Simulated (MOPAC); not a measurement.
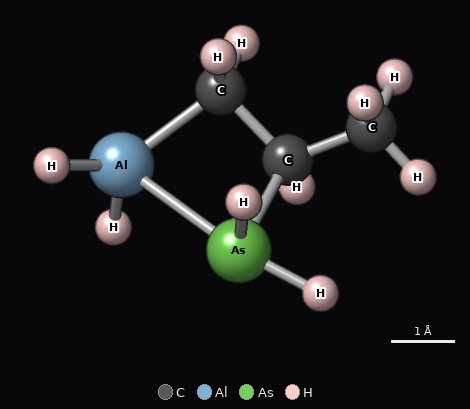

Fig. 1: The input geometry (ball-and-stick view, seen at a tilt). Sticks mark near contacts.

**Run report: C3H10AlAs, property calculation (part 1 of 2)**

The run: property calculation of C3H10AlAs, SMILES C[C@@H]1[CH2][AlH2-][As@H2+]1. Method and program: PM6, closed shell, COSMO solvent benzene (MOPAC 23.2.5).

The geometry comes from this level: GFN2-xTB.

## Input (mol.mop)
```
PM6 EPS=2.27 VECTORS 1SCF DENSITY THREADS=1 AUX(PRECISION=6)
properties of C3H10AlAs

C  -1.27075 1  0.31860 1  1.29228 1
C  -0.45088 1 -0.30642 1  0.16925 1
C   1.02150 1 -0.57045 1  0.57530 1
Al  1.74177 1 -0.84592 1 -1.26441 1
As -0.41222 1  0.76408 1 -1.50159 1
H  -1.24126 1 -0.30499 1  2.18652 1
H  -2.31390 1  0.43927 1  0.99279 1
H  -0.87183 1  1.30222 1  1.54836 1
H  -0.90694 1 -1.27249 1 -0.10258 1
H   1.43244 1  0.36956 1  0.98970 1
H   1.04480 1 -1.29223 1  1.40312 1
H   1.21005 1 -2.00631 1 -2.15691 1
H   2.80223 1  0.11912 1 -1.87347 1
H  -1.84082 1  1.26071 1 -1.42720 1
H   0.05581 1  2.02523 1 -0.83115 1
```

## File mol.xyz
```
15
properties of C3H10AlAs
C     -1.270750     0.318600     1.292280
C     -0.450880    -0.306420     0.169250
C      1.021500    -0.570450     0.575300
Al     1.741770    -0.845920    -1.264410
As    -0.412220     0.764080    -1.501590
H     -1.241260    -0.304990     2.186520
H     -2.313900     0.439270     0.992790
H     -0.871830     1.302220     1.548360
H     -0.906940    -1.272490    -0.102580
H      1.432440     0.369560     0.989700
H      1.044800    -1.292230     1.403120
H      1.210050    -2.006310    -2.156910
H      2.802230     0.119120    -1.873470
H     -1.840820     1.260710    -1.427200
H      0.055810     2.025230    -0.831150
```

Run on 1 thread of Arm Neoverse N1, 98 GiB of memory available, shared host.

Launched with:
```bash
obabel mol.xyz -omop -xk "PM6 EPS=2.27 VECTORS 1SCF DENSITY THREADS=1 AUX(PRECISION=6)" -O mol.mop
mopac mol.mop
```

## Log
```
MOPAC v23.2.5
PM6 CALCULATION RESULTS

 *  PM6        - The PM6 Hamiltonian to be used
 *  EPS=2.27   - USE COSMO IMPLICIT SOLVATION MODEL
 *  1SCF       - DO 1 SCF AND THEN STOP
 *  THREADS=1  - MULTI-THREADING NOT USED
 *  AUX        - OUTPUT AUXILIARY INFORMATION
 *  VECTORS    - FINAL EIGENVECTORS TO BE PRINTED
 *  DENSITY    - FINAL DENSITY MATRIX TO BE PRINTED
PM6 EPS=2.27 VECTORS 1SCF DENSITY THREADS=1 AUX(PRECISION=6)
 properties of C3H10AlAs

   ATOM   CHEMICAL          X               Y               Z
  NUMBER   SYMBOL      (ANGSTROMS)     (ANGSTROMS)     (ANGSTROMS)

     1       C         -1.27075000  *   0.31860000  *   1.29228000  *
     2       C         -0.45088000  *  -0.30642000  *   0.16925000  *
     3       C          1.02150000  *  -0.57045000  *   0.57530000  *
     4      Al          1.74177000  *  -0.84592000  *  -1.26441000  *
     5      As         -0.41222000  *   0.76408000  *  -1.50159000  *
     6       H         -1.24126000  *  -0.30499000  *   2.18652000  *
     7       H         -2.31390000  *   0.43927000  *   0.99279000  *
     8       H         -0.87183000  *   1.30222000  *   1.54836000  *
     9       H         -0.90694000  *  -1.27249000  *  -0.10258000  *
    10       H          1.43244000  *   0.36956000  *   0.98970000  *
    11       H          1.04480000  *  -1.29223000  *   1.40312000  *
    12       H          1.21005000  *  -2.00631000  *  -2.15691000  *
    13       H          2.80223000  *   0.11912000  *  -1.87347000  *
    14       H         -1.84082000  *   1.26071000  *  -1.42720000  *
    15       H          0.05581000  *   2.02523000  *  -0.83115000  *

          CARTESIAN COORDINATES

    NO.       ATOM           X           Y           Z

     1         C         -1.2708      0.3186      1.2923
     2         C         -0.4509     -0.3064      0.1693
     3         C          1.0215     -0.5704      0.5753
     4        Al          1.7418     -0.8459     -1.2644
     5        As         -0.4122      0.7641     -1.5016
     6         H         -1.2413     -0.3050      2.1865
     7         H         -2.3139      0.4393      0.9928
     8         H         -0.8718      1.3022      1.5484
     9         H         -0.9069     -1.2725     -0.1026
    10         H          1.4324      0.3696      0.9897
    11         H          1.0448     -1.2922      1.4031
    12         H          1.2101     -2.0063     -2.1569
    13         H          2.8022      0.1191     -1.8735
    14         H         -1.8408      1.2607     -1.4272
    15         H          0.0558      2.0252     -0.8312

           Empirical Formula: C3 H10 Al As  =    15 atoms

      MOLECULAR POINT GROUP   :   C1

      RHF CALCULATION, NO. OF DOUBLY OCCUPIED LEVELS = 15

 -------------------------------------------------------------------------------
 PM6 EPS=2.27 VECTORS 1SCF DENSITY THREADS=1 AUX(PRECISION=6)
 properties of C3H10AlAs

     1SCF WAS SPECIFIED, SO BFGS WAS NOT USED
     SCF FIELD WAS ACHIEVED

                              PM6 CALCULATION

          FINAL HEAT OF FORMATION =        133.02782 KCAL/MOL =     556.58841 KJ/MOL
          VAN DER WAALS AREA      =        151.35 SQUARE ANGSTROMS

          DIELECTRIC ENERGY       =         -0.06654 EV
          COSMO AREA              =        151.35 SQUARE ANGSTROMS
          COSMO VOLUME            =        153.01 CUBIC ANGSTROMS

          IONIZATION POTENTIAL    =          9.177974 EV
          HOMO LUMO ENERGIES (EV) =         -9.178  0.889
          NO. OF FILLED LEVELS    =         15
          MOLECULAR WEIGHT        =        148.0151         POINT GROUP:  C1

          MOLECULAR DIMENSIONS (Angstroms)

            Atom       Atom       Distance
            H    13    H     7     5.87305
            H    14    H    11     4.60848
            H    12    H     8     3.81015

          SCF CALCULATIONS        =          2

          WALL-CLOCK TIME         =      0.023 SECONDS
          COMPUTATION TIME        =      0.023 SECONDS

   ATOM   CHEMICAL          X               Y               Z
  NUMBER   SYMBOL      (ANGSTROMS)     (ANGSTROMS)     (ANGSTROMS)

     1       C         -1.27075000  *   0.31860000  *   1.29228000  *
     2       C         -0.45088000  *  -0.30642000  *   0.16925000  *
     3       C          1.02150000  *  -0.57045000  *   0.57530000  *
     4      Al          1.74177000  *  -0.84592000  *  -1.26441000  *
     5      As         -0.41222000  *   0.76408000  *  -1.50159000  *
     6       H         -1.24126000  *  -0.30499000  *   2.18652000  *
     7       H         -2.31390000  *   0.43927000  *   0.99279000  *
     8       H         -0.87183000  *   1.30222000  *   1.54836000  *
     9       H         -0.90694000  *  -1.27249000  *  -0.10258000  *
    10       H          1.43244000  *   0.36956000  *   0.98970000  *
    11       H          1.04480000  *  -1.29223000  *   1.40312000  *
    12       H          1.21005000  *  -2.00631000  *  -2.15691000  *
    13       H          2.80223000  *   0.11912000  *  -1.87347000  *
    14       H         -1.84082000  *   1.26071000  *  -1.42720000  *
    15       H          0.05581000  *   2.02523000  *  -0.83115000  *

                             CARTESIAN COORDINATES

   1    C       -1.270750000     0.318600000     1.292280000
   2    C       -0.450880000    -0.306420000     0.169250000
   3    C        1.021500000    -0.570450000     0.575300000
   4   Al        1.741770000    -0.845920000    -1.264410000
   5   As       -0.412220000     0.764080000    -1.501590000
   6    H       -1.241260000    -0.304990000     2.186520000
   7    H       -2.313900000     0.439270000     0.992790000
   8    H       -0.871830000     1.302220000     1.548360000
   9    H       -0.906940000    -1.272490000    -0.102580000
  10    H        1.432440000     0.369560000     0.989700000
  11    H        1.044800000    -1.292230000     1.403120000
  12    H        1.210050000    -2.006310000    -2.156910000
  13    H        2.802230000     0.119120000    -1.873470000
  14    H       -1.840820000     1.260710000    -1.427200000
  15    H        0.055810000     2.025230000    -0.831150000

           Empirical Formula: C3 H10 Al As  =    15 atoms

      MOLECULAR POINT GROUP   :   C1

                EIGENVECTORS

   Root No.       7         8         9        10        11        12        13        14

                 7 A       8 A       9 A      10 A      11 A      12 A      13 A      14 A

               -13.890   -13.250   -12.927   -12.051   -11.406   -10.969   -10.488   -10.156

  S   C    1    0.0088    0.0111   -0.0003    0.0106    0.0249   -0.0051   -0.0429   -0.0571
  Px  C    1    0.3272    0.2173    0.2939   -0.1986   -0.1171   -0.1081   -0.0026   -0.2072
  Py  C    1   -0.2562   -0.3491    0.4472    0.0096   -0.1990   -0.0169    0.0989    0.1671
  Pz  C    1    0.4931   -0.2694   -0.0639   -0.2166   -0.1361   -0.0396    0.0741    0.0437
  S   C    2    0.0000    0.0403    0.0025    0.0093    0.0009    0.0230   -0.0183    0.0263
  Px  C    2    0.2024   -0.2909   -0.0104    0.1073    0.2309    0.3302   -0.0418    0.2156
  Py  C    2   -0.1438    0.1540   -0.0193   -0.0183    0.2429    0.0062   -0.3468   -0.2397
  Pz  C    2    0.1206    0.3251    0.0281    0.1440    0.1787    0.1774    0.0551    0.0356
  S   C    3   -0.0700   -0.0448    0.0015    0.0061    0.0454    0.0768    0.0258   -0.0817
  Px  C    3   -0.2503    0.1325   -0.0919   -0.2153   -0.2108   -0.3011    0.0788   -0.3853
  Py  C    3   -0.1049    0.0621   -0.4051   -0.3403    0.0067   -0.0291    0.1774    0.3443
  Pz  C    3   -0.0371    0.2194    0.1269   -0.0009   -0.1036   -0.2562   -0.1983    0.4255
  S  Al    4   -0.0104    0.2966    0.1488   -0.0300    0.0355    0.0864    0.0870   -0.1276
  Px Al    4   -0.0356    0.2065    0.0012    0.0164   -0.2774    0.2339    0.0007    0.0618
  Py Al    4   -0.0034    0.0123   -0.1759    0.0539   -0.3745    0.2118   -0.2096   -0.0029
  Pz Al    4   -0.0620   -0.2139   -0.1159    0.0088   -0.0615    0.0746    0.0692   -0.4175
  x2 Al    4    0.0008   -0.0186   -0.0004   -0.0069   -0.0139    0.0143   -0.0181   -0.0022
  xz Al    4   -0.0031    0.0084    0.0032   -0.0135    0.0187   -0.0362   -0.0052    0.0087
  z2 Al    4   -0.0134   -0.0046    0.0019   -0.0060    0.0080   -0.0003    0.0146   -0.0298
  yz Al    4   -0.0094    0.0013   -0.0079   -0.0221    0.0377   -0.0229    0.0300    0.0068
  xy Al    4   -0.0054    0.0316    0.0219   -0.0046   -0.0092    0.0218    0.0180    0.0080
  S  As    5    0.2132   -0.0085   -0.0066   -0.0671    0.0051   -0.1425   -0.3671    0.0966
  Px As    5    0.1177   -0.0165   -0.1789    0.3966   -0.1060   -0.3553   -0.1610    0.0646
  Py As    5    0.1199    0.1514   -0.0299    0.3178   -0.0364    0.0850    0.4699   -0.0021
  Pz As    5   -0.1029   -0.0272   -0.0514    0.1253   -0.0241   -0.0456    0.1667   -0.1793
  x2 As    5   -0.0066    0.0057    0.0056   -0.0238    0.0038    0.0239   -0.0087   -0.0020
  xz As    5    0.0057   -0.0032   -0.0045    0.0024    0.0018    0.0034    0.0064   -0.0014
  z2 As    5   -0.0077   -0.0074   -0.0042    0.0014    0.0012   -0.0093   -0.0176   -0.0015
  yz As    5    0.0083    0.0077   -0.0002    0.0152   -0.0001   -0.0059    0.0126    0.0043
  xy As    5    0.0018   -0.0046   -0.0113    0.0188   -0.0117   -0.0200   -0.0014    0.0041
  S   H    6    0.4051   -0.0035   -0.2177   -0.1388    0.0115   -0.0284   -0.0282   -0.0908
  S   H    7   -0.3394   -0.1223   -0.1572    0.1919    0.1220    0.1056   -0.0228    0.1454
  S   H    8    0.0090   -0.2087    0.3606   -0.0796   -0.1970   -0.0638    0.0851    0.0429
  S   H    9    0.0069   -0.0525    0.0207   -0.0590   -0.2760   -0.1445    0.2435    0.1143
  S   H   10   -0.1748    0.1110   -0.2360   -0.2752   -0.0762   -0.1512    0.1230    0.1865
  S   H   11   -0.0067    0.0683    0.2632    0.1689   -0.0457   -0.0987   -0.2000   -0.0177
  S   H   12    0.0190    0.2213    0.2421   -0.0925    0.4308   -0.2501    0.2172    0.1586
  S   H   13    0.0021    0.3609    0.0524    0.0432   -0.3825    0.3552   -0.1052    0.1311
  S   H   14    0.0141    0.0559    0.1405   -0.2960    0.1031    0.3553    0.1714   -0.0212
  S   H   15    0.1654    0.0908   -0.0900    0.4071   -0.0889   -0.1608    0.3183   -0.0022

   Root No.      15        16        17        18        19        20        21        22

                15 A      16 A      17 A      18 A      19 A      20 A      21 A      22 A

                -9.178     0.889     2.311     3.318     3.641     4.421     4.878     5.105

  S   C    1   -0.0815   -0.0134   -0.0234   -0.0303    0.0116    0.1011   -0.1688   -0.0512
  Px  C    1   -0.1037   -0.0339   -0.0121   -0.0248    0.0223    0.1862   -0.2702    0.0285
  Py  C    1   -0.0596    0.0227    0.0008    0.0284   -0.0199   -0.1309    0.2378    0.0761
  Pz  C    1    0.2440    0.0355    0.0259    0.0426   -0.0310   -0.1939    0.4232    0.1272
  S   C    2    0.0861    0.1252   -0.2721    0.0596   -0.0160    0.0194    0.2551    0.2398
  Px  C    2    0.0780    0.0682    0.0133    0.0055   -0.0129    0.4619   -0.1910    0.4230
  Py  C    2    0.2872    0.0716   -0.3095    0.0386    0.0391   -0.1702    0.2951    0.1070
  Pz  C    2   -0.4271   -0.0765    0.4482    0.0004   -0.0641   -0.0781    0.4250    0.1970
  S   C    3   -0.0661    0.0260   -0.0561   -0.2111   -0.0692   -0.0506    0.0835   -0.2151
  Px  C    3   -0.0590   -0.0145   -0.0300   -0.1214   -0.1379    0.4256    0.1341    0.4280
  Py  C    3   -0.0572    0.0152    0.0186    0.0991    0.0628   -0.1162   -0.0484    0.0070
  Pz  C    3    0.2509   -0.0310    0.0745    0.2900    0.1244    0.0008   -0.1113    0.2301
  S  Al    4   -0.0301   -0.0307    0.0837    0.4269    0.2400   -0.2562   -0.1963    0.2344
  Px Al    4    0.1219    0.6189    0.0820    0.1592    0.0015    0.2408    0.1342   -0.1377
  Py Al    4   -0.0551   -0.5022   -0.0708   -0.1187   -0.0612   -0.1609   -0.0311    0.2135
  Pz Al    4   -0.1506    0.2557    0.1060    0.3083    0.1355   -0.1314   -0.0489   -0.0199
  x2 Al    4    0.0006    0.0027    0.0055   -0.0033    0.0132    0.0039   -0.0035   -0.0004
  xz Al    4   -0.0107   -0.0030    0.0008    0.0164    0.0103    0.0007    0.0032    0.0120
  z2 Al    4   -0.0106    0.0020   -0.0081   -0.0164   -0.0073    0.0022    0.0056    0.0054
  yz Al    4    0.0071    0.0012    0.0030   -0.0083   -0.0089    0.0002    0.0027    0.0008
  xy Al    4    0.0146    0.0032   -0.0040   -0.0274   -0.0075   -0.0045   -0.0005    0.0001
  S  As    5   -0.2818    0.2108    0.2191   -0.0577   -0.2240   -0.0903   -0.0678    0.0438
  Px As    5   -0.1569   -0.1506   -0.1112    0.4293   -0.2157    0.2911    0.1896   -0.2940
  Py As    5   -0.0147    0.0963   -0.3744    0.1029   -0.4733   -0.2407   -0.2060    0.1483
  Pz As    5    0.5682   -0.1471    0.6023    0.0373   -0.3124    0.0019   -0.0577   -0.0439
  x2 As    5   -0.0059   -0.0176    0.0076    0.0151   -0.0074    0.0024    0.0020   -0.0053
  xz As    5   -0.0037    0.0029   -0.0016   -0.0032    0.0105   -0.0008    0.0001    0.0021
  z2 As    5    0.0079    0.0222   -0.0141   -0.0093   -0.0067    0.0021    0.0073    0.0018
  yz As    5   -0.0061   -0.0108    0.0285   -0.0094    0.0139    0.0047   -0.0011   -0.0064
  xy As    5    0.0035    0.0191    0.0026   -0.0175    0.0082    0.0102    0.0102   -0.0098
  S   H    6    0.1731    0.0094   -0.0661   -0.0047    0.0052   -0.0012   -0.0869   -0.0368
  S   H    7   -0.0197    0.0076    0.0134    0.0170    0.0056    0.1029   -0.0374    0.1381
  S   H    8   -0.0736   -0.0069    0.0114   -0.0111    0.0076    0.0229   -0.1072   -0.1010
  S   H    9   -0.0992    0.0071   -0.0245    0.0455   -0.0538    0.0026    0.1164    0.1889
  S   H   10   -0.0262    0.0127    0.0065   -0.0101    0.0199   -0.0281   -0.0610   -0.1354
  S   H   11    0.1550   -0.0640   -0.0496    0.0584    0.0250   -0.0931   -0.0321   -0.0028
  S   H   12    0.0801    0.0182   -0.0510   -0.2045   -0.1721    0.0587    0.1056   -0.0571
  S   H   13    0.1229    0.0313   -0.0350   -0.2725   -0.0922    0.0600    0.0455   -0.1583
  S   H   14    0.0244   -0.3928   -0.1082    0.3800    0.0110    0.3119    0.2030   -0.2445
  S   H   15    0.0736   -0.0505    0.0083   -0.2294    0.6384    0.1080    0.1192   -0.0122

              NET ATOMIC CHARGES AND DIPOLE CONTRIBUTIONS
```
